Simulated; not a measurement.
C2H7NOSi: molecular dynamics (part 1 of 6)

The run: molecular dynamics of C2H7NOSi, SMILES NCC1O[SiH2]1. Method and program: RKS B3LYP-D4/STO-3G.

It belongs to a series of runs on one base structure; here: dynamics from the start. Figures and captions count atoms from 1; the log counts them from 0 in places.

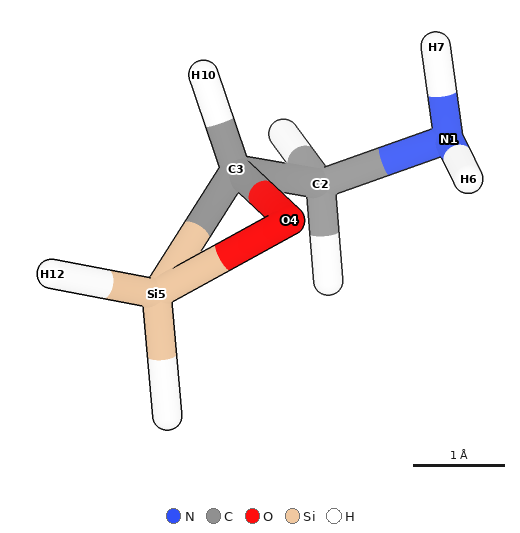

Figure 1. The input geometry (stick view, seen at a tilt; atoms are numbered from 1 in the order of the input).

### Input file
```yaml
crystal:
  periodic: [false, false, false]
  atoms:
    - { symbol: "N", position_ang: [-1.433214, -0.801413, 1.310153] }
    - { symbol: C, position_ang: [-0.023211, -0.87415, 0.732696] }
    - { symbol: C, position_ang: [0.431274, 0.482768, 0.108335] }
    - { symbol: O, position_ang: [-0.584002, 1.048061, -0.85531] }
    - { symbol: Si, position_ang: [0.936774, 0.69195, -1.626495] }
    - { symbol: H, position_ang: [-1.975639, -0.323281, 0.526315] }
    - { symbol: H, position_ang: [-1.375665, -0.015051, 2.026029] }
    - { symbol: H, position_ang: [-0.028755, -1.672063, -0.033851] }
    - { symbol: H, position_ang: [0.672779, -1.175983, 1.5376] }
    - { symbol: H, position_ang: [0.745706, 1.211869, 0.88187] }
    - { symbol: H, position_ang: [0.974265, -0.444602, -2.517623] }
    - { symbol: H, position_ang: [1.736686, 1.816595, -2.05582] }
basis:
  gaussian: { orbitals: STO-3G }
hamiltonian:
  xc: b3lyp
  dispersion: d4
md:
  timestep: 0.5
  n_steps: 600
  ensemble: nvt_nose_hoover
  temperature: 400.0
  initial_velocities: maxwell_boltzmann
  seed: 754426
scf:
  lower_state_search: "off"
```

Hardware: 1 thread of Arm Neoverse V2, 24 GiB of memory available, shared host.

Launched with:
```bash
dft run input.yaml --threads 1 --pin off --max-ram 2048MiB --backend cpu --events-out ev --progress --plain --runs-dir out
```

### Output
```
Engine: dft, aarch64-unknown-linux-gnu
Functional definition: B3LYP
  parameter a0 = 0.2
  parameter ax = 0.72
  parameter ac = 0.81
  exchange = (1 - a0 - ax)*slater_x + ax*b88_x + a0*exact_x
  correlation = (1 - ac)*vwn_rpa_c + ac*lyp_c
these checks for a lower state are left out or cut short: stability, starts, cluster_reference, orbital_swaps, neighbouring_geometries, increment
531 factors; integrals over basis functions are off by at most 1.6e-5 eV
mean field evaluation 1: about -13433.2581 eV, gradient 2.8e1 eV
mean field evaluation 2: about -13428.3844 eV, gradient 5.1e1 eV
mean field evaluation 4: about -13436.1350 eV, gradient 2.1e0 eV
mean field evaluation 8: about -13436.0931 eV, gradient 1.2e-1 eV
mean field evaluation 16: about -13436.0931 eV, gradient 3.5e-6 eV
mean field -13436.09309679 eV, -493.7673139962 hartree, gradient 3.5e-6 eV, S^2 0.000000; 0 other end points of the search recorded, 0 dependent functions left out
the calculation of the forces begins
reference -13436.09328853 eV, -493.7673210423 hartree; 24, 24 occupied and 12, 12 virtual orbitals, 531 factors
md step     0: t =     0.00 fs  T =   400.0 K  F+E_penalty+E_count = -13436.47199673 eV  E_kin = 0.517040 eV  conserved = -13435.95495674 eV  (14 SCF iters)
these checks for a lower state are left out or cut short: stability, starts, cluster_reference, orbital_swaps, neighbouring_geometries, increment
531 factors; integrals over basis functions are off by at most 1.8e-5 eV
mean field -13436.08223101 eV, -493.7669146860 hartree, gradient 3.3e-6 eV, S^2 0.000000; 0 other end points of the search recorded, 0 dependent functions left out
the calculation of the forces begins
reference -13436.08242259 eV, -493.7669217265 hartree; 24, 24 occupied and 12, 12 virtual orbitals, 531 factors
md step     1: t =     0.50 fs  T =   391.7 K  F+E_penalty+E_count = -13436.46113010 eV  E_kin = 0.506308 eV  conserved = -13435.95482245 eV  (19 SCF iters, 3 dispersion substeps)
[... from here on the SCF iterations and repeated set-up lines of each step are left out, up to the last step ...]
md step     2: t =     1.00 fs  T =   368.6 K  F+E_penalty+E_count = -13436.43084935 eV  E_kin = 0.476410 eV  conserved = -13435.95444011 eV  (19 SCF iters, 3 dispersion substeps)
md step     3: t =     1.50 fs  T =   335.2 K  F+E_penalty+E_count = -13436.38719971 eV  E_kin = 0.433268 eV  conserved = -13435.95393515 eV  (19 SCF iters, 3 dispersion substeps)
md step     4: t =     2.00 fs  T =   297.6 K  F+E_penalty+E_count = -13436.33816660 eV  E_kin = 0.384727 eV  conserved = -13435.95344857 eV  (19 SCF iters, 3 dispersion substeps)
md step     5: t =     2.50 fs  T =   261.8 K  F+E_penalty+E_count = -13436.29146247 eV  E_kin = 0.338385 eV  conserved = -13435.95309610 eV  (19 SCF iters, 3 dispersion substeps)
md step     6: t =     3.00 fs  T =   231.9 K  F+E_penalty+E_count = -13436.25269710 eV  E_kin = 0.299786 eV  conserved = -13435.95294268 eV  (19 SCF iters, 3 dispersion substeps)
md step     7: t =     3.50 fs  T =   210.0 K  F+E_penalty+E_count = -13436.22433656 eV  E_kin = 0.271392 eV  conserved = -13435.95299458 eV  (19 SCF iters, 3 dispersion substeps)
md step     8: t =     4.00 fs  T =   195.3 K  F+E_penalty+E_count = -13436.20560278 eV  E_kin = 0.252473 eV  conserved = -13435.95320278 eV  (19 SCF iters, 3 dispersion substeps)
md step     9: t =     4.50 fs  T =   185.6 K  F+E_penalty+E_count = -13436.19326124 eV  E_kin = 0.239886 eV  conserved = -13435.95347663 eV  (19 SCF iters, 3 dispersion substeps)
md step    10: t =     5.00 fs  T =   177.6 K  F+E_penalty+E_count = -13436.18307657 eV  E_kin = 0.229507 eV  conserved = -13435.95370425 eV  (19 SCF iters, 3 dispersion substeps)
md step    11: t =     5.50 fs  T =   168.6 K  F+E_penalty+E_count = -13436.17158280 eV  E_kin = 0.217971 eV  conserved = -13435.95378381 eV  (19 SCF iters, 3 dispersion substeps)
md step    12: t =     6.00 fs  T =   158.0 K  F+E_penalty+E_count = -13436.15767239 eV  E_kin = 0.204226 eV  conserved = -13435.95365989 eV  (19 SCF iters, 3 dispersion substeps)
md step    13: t =     6.50 fs  T =   147.2 K  F+E_penalty+E_count = -13436.14341513 eV  E_kin = 0.190314 eV  conserved = -13435.95335909 eV  (19 SCF iters, 3 dispersion substeps)
md step    14: t =     7.00 fs  T =   139.9 K  F+E_penalty+E_count = -13436.13357824 eV  E_kin = 0.180884 eV  conserved = -13435.95300109 eV  (19 SCF iters, 3 dispersion substeps)
md step    15: t =     7.50 fs  T =   140.3 K  F+E_penalty+E_count = -13436.13372815 eV  E_kin = 0.181327 eV  conserved = -13435.95276019 eV  (19 SCF iters, 3 dispersion substeps)
md step    16: t =     8.00 fs  T =   151.0 K  F+E_penalty+E_count = -13436.14754863 eV  E_kin = 0.195191 eV  conserved = -13435.95277816 eV  (19 SCF iters, 3 dispersion substeps)
md step    17: t =     8.50 fs  T =   171.8 K  F+E_penalty+E_count = -13436.17470244 eV  E_kin = 0.222120 eV  conserved = -13435.95307708 eV  (19 SCF iters, 3 dispersion substeps)
md step    18: t =     9.00 fs  T =   199.3 K  F+E_penalty+E_count = -13436.21051663 eV  E_kin = 0.257562 eV  conserved = -13435.95354157 eV  (19 SCF iters, 3 dispersion substeps)
md step    19: t =     9.50 fs  T =   227.8 K  F+E_penalty+E_count = -13436.24773917 eV  E_kin = 0.294451 eV  conserved = -13435.95398824 eV  (19 SCF iters, 3 dispersion substeps)
md step    20: t =    10.00 fs  T =   252.1 K  F+E_penalty+E_count = -13436.27932732 eV  E_kin = 0.325891 eV  conserved = -13435.95427038 eV  (19 SCF iters, 3 dispersion substeps)
md step    21: t =    10.50 fs  T =   268.7 K  F+E_penalty+E_count = -13436.30073140 eV  E_kin = 0.347379 eV  conserved = -13435.95433752 eV  (19 SCF iters, 3 dispersion substeps)
md step    22: t =    11.00 fs  T =   276.7 K  F+E_penalty+E_count = -13436.31074238 eV  E_kin = 0.357663 eV  conserved = -13435.95422933 eV  (19 SCF iters, 3 dispersion substeps)
md step    23: t =    11.50 fs  T =   277.1 K  F+E_penalty+E_count = -13436.31094882 eV  E_kin = 0.358242 eV  conserved = -13435.95402895 eV  (19 SCF iters, 3 dispersion substeps)
md step    24: t =    12.00 fs  T =   272.4 K  F+E_penalty+E_count = -13436.30446477 eV  E_kin = 0.352145 eV  conserved = -13435.95381907 eV  (19 SCF iters, 3 dispersion substeps)
md step    25: t =    12.50 fs  T =   265.1 K  F+E_penalty+E_count = -13436.29462132 eV  E_kin = 0.342643 eV  conserved = -13435.95365625 eV  (19 SCF iters, 3 dispersion substeps)
md step    26: t =    13.00 fs  T =   257.1 K  F+E_penalty+E_count = -13436.28404096 eV  E_kin = 0.332332 eV  conserved = -13435.95356629 eV  (19 SCF iters, 3 dispersion substeps)
md step    27: t =    13.50 fs  T =   249.6 K  F+E_penalty+E_count = -13436.27419986 eV  E_kin = 0.322688 eV  conserved = -13435.95354916 eV  (19 SCF iters, 3 dispersion substeps)
md step    28: t =    14.00 fs  T =   242.9 K  F+E_penalty+E_count = -13436.26540079 eV  E_kin = 0.314030 eV  conserved = -13435.95358837 eV  (19 SCF iters, 3 dispersion substeps)
md step    29: t =    14.50 fs  T =   236.5 K  F+E_penalty+E_count = -13436.25702210 eV  E_kin = 0.305764 eV  conserved = -13435.95365909 eV  (19 SCF iters, 3 dispersion substeps)
md step    30: t =    15.00 fs  T =   229.6 K  F+E_penalty+E_count = -13436.24793322 eV  E_kin = 0.296788 eV  conserved = -13435.95372978 eV  (19 SCF iters, 3 dispersion substeps)
md step    31: t =    15.50 fs  T =   221.3 K  F+E_penalty+E_count = -13436.23701783 eV  E_kin = 0.286021 eV  conserved = -13435.95376499 eV  (19 SCF iters, 3 dispersion substeps)
md step    32: t =    16.00 fs  T =   211.2 K  F+E_penalty+E_count = -13436.22374122 eV  E_kin = 0.272959 eV  conserved = -13435.95373338 eV  (19 SCF iters, 3 dispersion substeps)
md step    33: t =    16.50 fs  T =   199.7 K  F+E_penalty+E_count = -13436.20863627 eV  E_kin = 0.258147 eV  conserved = -13435.95362050 eV  (21 SCF iters, 3 dispersion substeps)
md step    34: t =    17.00 fs  T =   188.3 K  F+E_penalty+E_count = -13436.19349116 eV  E_kin = 0.243350 eV  conserved = -13435.95344834 eV  (21 SCF iters, 3 dispersion substeps)
md step    35: t =    17.50 fs  T =   178.8 K  F+E_penalty+E_count = -13436.18096286 eV  E_kin = 0.231158 eV  conserved = -13435.95328589 eV  (21 SCF iters, 3 dispersion substeps)
md step    36: t =    18.00 fs  T =   173.2 K  F+E_penalty+E_count = -13436.17350333 eV  E_kin = 0.223932 eV  conserved = -13435.95322495 eV  (20 SCF iters, 3 dispersion substeps)
md step    37: t =    18.50 fs  T =   172.1 K  F+E_penalty+E_count = -13436.17198034 eV  E_kin = 0.222488 eV  conserved = -13435.95332190 eV  (20 SCF iters, 3 dispersion substeps)
md step    38: t =    19.00 fs  T =   174.3 K  F+E_penalty+E_count = -13436.17487123 eV  E_kin = 0.225342 eV  conserved = -13435.95354235 eV  (20 SCF iters, 3 dispersion substeps)
md step    39: t =    19.50 fs  T =   177.3 K  F+E_penalty+E_count = -13436.17880078 eV  E_kin = 0.229235 eV  conserved = -13435.95377045 eV  (21 SCF iters, 3 dispersion substeps)
md step    40: t =    20.00 fs  T =   178.5 K  F+E_penalty+E_count = -13436.18027010 eV  E_kin = 0.230793 eV  conserved = -13435.95388342 eV  (21 SCF iters, 3 dispersion substeps)
md step    41: t =    20.50 fs  T =   176.6 K  F+E_penalty+E_count = -13436.17749615 eV  E_kin = 0.228281 eV  conserved = -13435.95382847 eV  (21 SCF iters, 3 dispersion substeps)
md step    42: t =    21.00 fs  T =   172.1 K  F+E_penalty+E_count = -13436.17124010 eV  E_kin = 0.222422 eV  conserved = -13435.95364211 eV  (21 SCF iters, 3 dispersion substeps)
md step    43: t =    21.50 fs  T =   167.0 K  F+E_penalty+E_count = -13436.16429619 eV  E_kin = 0.215915 eV  conserved = -13435.95341546 eV  (21 SCF iters, 3 dispersion substeps)
md step    44: t =    22.00 fs  T =   164.1 K  F+E_penalty+E_count = -13436.16012603 eV  E_kin = 0.212131 eV  conserved = -13435.95324182 eV  (20 SCF iters, 3 dispersion substeps)
md step    45: t =    22.50 fs  T =   165.3 K  F+E_penalty+E_count = -13436.16141946 eV  E_kin = 0.213704 eV  conserved = -13435.95318042 eV  (20 SCF iters, 3 dispersion substeps)
md step    46: t =    23.00 fs  T =   171.4 K  F+E_penalty+E_count = -13436.16916198 eV  E_kin = 0.221613 eV  conserved = -13435.95324246 eV  (21 SCF iters, 3 dispersion substeps)
md step    47: t =    23.50 fs  T =   181.8 K  F+E_penalty+E_count = -13436.18242301 eV  E_kin = 0.234963 eV  conserved = -13435.95340100 eV  (19 SCF iters, 3 dispersion substeps)
md step    48: t =    24.00 fs  T =   194.5 K  F+E_penalty+E_count = -13436.19874836 eV  E_kin = 0.251351 eV  conserved = -13435.95360866 eV  (19 SCF iters, 3 dispersion substeps)
md step    49: t =    24.50 fs  T =   207.0 K  F+E_penalty+E_count = -13436.21488451 eV  E_kin = 0.267573 eV  conserved = -13435.95381754 eV  (19 SCF iters, 3 dispersion substeps)
md step    50: t =    25.00 fs  T =   216.9 K  F+E_penalty+E_count = -13436.22754352 eV  E_kin = 0.280381 eV  conserved = -13435.95398790 eV  (19 SCF iters, 3 dispersion substeps)
md step    51: t =    25.50 fs  T =   222.1 K  F+E_penalty+E_count = -13436.23405055 eV  E_kin = 0.287125 eV  conserved = -13435.95408756 eV  (19 SCF iters, 3 dispersion substeps)
md step    52: t =    26.00 fs  T =   221.5 K  F+E_penalty+E_count = -13436.23287938 eV  E_kin = 0.286304 eV  conserved = -13435.95408473 eV  (19 SCF iters, 3 dispersion substeps)
md step    53: t =    26.50 fs  T =   215.1 K  F+E_penalty+E_count = -13436.22415794 eV  E_kin = 0.278064 eV  conserved = -13435.95395148 eV  (19 SCF iters, 3 dispersion substeps)
md step    54: t =    27.00 fs  T =   204.7 K  F+E_penalty+E_count = -13436.21006304 eV  E_kin = 0.264572 eV  conserved = -13435.95369040 eV  (19 SCF iters, 3 dispersion substeps)
md step    55: t =    27.50 fs  T =   193.3 K  F+E_penalty+E_count = -13436.19470978 eV  E_kin = 0.249872 eV  conserved = -13435.95336724 eV  (19 SCF iters, 3 dispersion substeps)
md step    56: t =    28.00 fs  T =   184.8 K  F+E_penalty+E_count = -13436.18307884 eV  E_kin = 0.238818 eV  conserved = -13435.95311161 eV  (19 SCF iters, 3 dispersion substeps)
md step    57: t =    28.50 fs  T =   181.9 K  F+E_penalty+E_count = -13436.17904481 eV  E_kin = 0.235160 eV  conserved = -13435.95305353 eV  (19 SCF iters, 3 dispersion substeps)
md step    58: t =    29.00 fs  T =   185.5 K  F+E_penalty+E_count = -13436.18345554 eV  E_kin = 0.239716 eV  conserved = -13435.95323279 eV  (19 SCF iters, 3 dispersion substeps)
md step    59: t =    29.50 fs  T =   193.3 K  F+E_penalty+E_count = -13436.19356160 eV  E_kin = 0.249836 eV  conserved = -13435.95356181 eV  (20 SCF iters, 3 dispersion substeps)
md step    60: t =    30.00 fs  T =   201.6 K  F+E_penalty+E_count = -13436.20431836 eV  E_kin = 0.260637 eV  conserved = -13435.95388158 eV  (20 SCF iters, 3 dispersion substeps)
md step    61: t =    30.50 fs  T =   206.8 K  F+E_penalty+E_count = -13436.21076356 eV  E_kin = 0.267288 eV  conserved = -13435.95405943 eV  (20 SCF iters, 3 dispersion substeps)
md step    62: t =    31.00 fs  T =   206.5 K  F+E_penalty+E_count = -13436.21004172 eV  E_kin = 0.266969 eV  conserved = -13435.95405140 eV  (20 SCF iters, 3 dispersion substeps)
md step    63: t =    31.50 fs  T =   200.8 K  F+E_penalty+E_count = -13436.20213724 eV  E_kin = 0.259615 eV  conserved = -13435.95389666 eV  (20 SCF iters, 3 dispersion substeps)
md step    64: t =    32.00 fs  T =   191.4 K  F+E_penalty+E_count = -13436.18934476 eV  E_kin = 0.247436 eV  conserved = -13435.95367231 eV  (19 SCF iters, 3 dispersion substeps)
md step    65: t =    32.50 fs  T =   180.9 K  F+E_penalty+E_count = -13436.17511036 eV  E_kin = 0.233796 eV  conserved = -13435.95345251 eV  (19 SCF iters, 3 dispersion substeps)
md step    66: t =    33.00 fs  T =   171.8 K  F+E_penalty+E_count = -13436.16288016 eV  E_kin = 0.222094 eV  conserved = -13435.95328687 eV  (20 SCF iters, 3 dispersion substeps)
md step    67: t =    33.50 fs  T =   166.3 K  F+E_penalty+E_count = -13436.15528593 eV  E_kin = 0.214938 eV  conserved = -13435.95320265 eV  (20 SCF iters, 3 dispersion substeps)
md step    68: t =    34.00 fs  T =   165.3 K  F+E_penalty+E_count = -13436.15367245 eV  E_kin = 0.213666 eV  conserved = -13435.95321450 eV  (20 SCF iters, 3 dispersion substeps)
md step    69: t =    34.50 fs  T =   168.7 K  F+E_penalty+E_count = -13436.15784187 eV  E_kin = 0.218084 eV  conserved = -13435.95332936 eV  (20 SCF iters, 3 dispersion substeps)
md step    70: t =    35.00 fs  T =   175.1 K  F+E_penalty+E_count = -13436.16595168 eV  E_kin = 0.226365 eV  conserved = -13435.95353961 eV  (19 SCF iters, 3 dispersion substeps)
md step    71: t =    35.50 fs  T =   182.0 K  F+E_penalty+E_count = -13436.17467412 eV  E_kin = 0.235222 eV  conserved = -13435.95380744 eV  (19 SCF iters, 3 dispersion substeps)
md step    72: t =    36.00 fs  T =   186.1 K  F+E_penalty+E_count = -13436.17983776 eV  E_kin = 0.240561 eV  conserved = -13435.95405461 eV  (19 SCF iters, 3 dispersion substeps)
md step    73: t =    36.50 fs  T =   184.7 K  F+E_penalty+E_count = -13436.17766908 eV  E_kin = 0.238700 eV  conserved = -13435.95417833 eV  (19 SCF iters, 3 dispersion substeps)
md step    74: t =    37.00 fs  T =   176.3 K  F+E_penalty+E_count = -13436.16637955 eV  E_kin = 0.227923 eV  conserved = -13435.95409378 eV  (19 SCF iters, 3 dispersion substeps)
md step    75: t =    37.50 fs  T =   162.2 K  F+E_penalty+E_count = -13436.14741445 eV  E_kin = 0.209666 eV  conserved = -13435.95379330 eV  (19 SCF iters, 3 dispersion substeps)
md step    76: t =    38.00 fs  T =   145.9 K  F+E_penalty+E_count = -13436.12549921 eV  E_kin = 0.188542 eV  conserved = -13435.95337879 eV  (19 SCF iters, 3 dispersion substeps)
md step    77: t =    38.50 fs  T =   132.1 K  F+E_penalty+E_count = -13436.10704734 eV  E_kin = 0.170790 eV  conserved = -13435.95302568 eV  (19 SCF iters, 3 dispersion substeps)
md step    78: t =    39.00 fs  T =   125.1 K  F+E_penalty+E_count = -13436.09749706 eV  E_kin = 0.161707 eV  conserved = -13435.95288521 eV  (19 SCF iters, 3 dispersion substeps)
md step    79: t =    39.50 fs  T =   126.5 K  F+E_penalty+E_count = -13436.09904861 eV  E_kin = 0.163481 eV  conserved = -13435.95298866 eV  (19 SCF iters, 3 dispersion substeps)
md step    80: t =    40.00 fs  T =   135.2 K  F+E_penalty+E_count = -13436.11017625 eV  E_kin = 0.174702 eV  conserved = -13435.95324088 eV  (20 SCF iters, 3 dispersion substeps)
md step    81: t =    40.50 fs  T =   148.3 K  F+E_penalty+E_count = -13436.12702128 eV  E_kin = 0.191666 eV  conserved = -13435.95350210 eV  (20 SCF iters, 3 dispersion substeps)
md step    82: t =    41.00 fs  T =   162.8 K  F+E_penalty+E_count = -13436.14549308 eV  E_kin = 0.210388 eV  conserved = -13435.95367609 eV  (19 SCF iters, 3 dispersion substeps)
md step    83: t =    41.50 fs  T =   176.4 K  F+E_penalty+E_count = -13436.16276115 eV  E_kin = 0.228056 eV  conserved = -13435.95374518 eV  (19 SCF iters, 3 dispersion substeps)
md step    84: t =    42.00 fs  T =   188.3 K  F+E_penalty+E_count = -13436.17762546 eV  E_kin = 0.243440 eV  conserved = -13435.95373831 eV  (19 SCF iters, 3 dispersion substeps)
md step    85: t =    42.50 fs  T =   198.5 K  F+E_penalty+E_count = -13436.19011824 eV  E_kin = 0.256527 eV  conserved = -13435.95369491 eV  (19 SCF iters, 3 dispersion substeps)
md step    86: t =    43.00 fs  T =   207.3 K  F+E_penalty+E_count = -13436.20088849 eV  E_kin = 0.267931 eV  conserved = -13435.95364593 eV  (19 SCF iters, 3 dispersion substeps)
md step    87: t =    43.50 fs  T =   215.4 K  F+E_penalty+E_count = -13436.21069833 eV  E_kin = 0.278393 eV  conserved = -13435.95361083 eV  (19 SCF iters, 3 dispersion substeps)
```

The B3LYP-D4/STO-3G dynamics run behind this (12 atoms in its input) took 15 min of wall time on one thread of Arm Neoverse V2. The machine was shared, and the program was a development build.
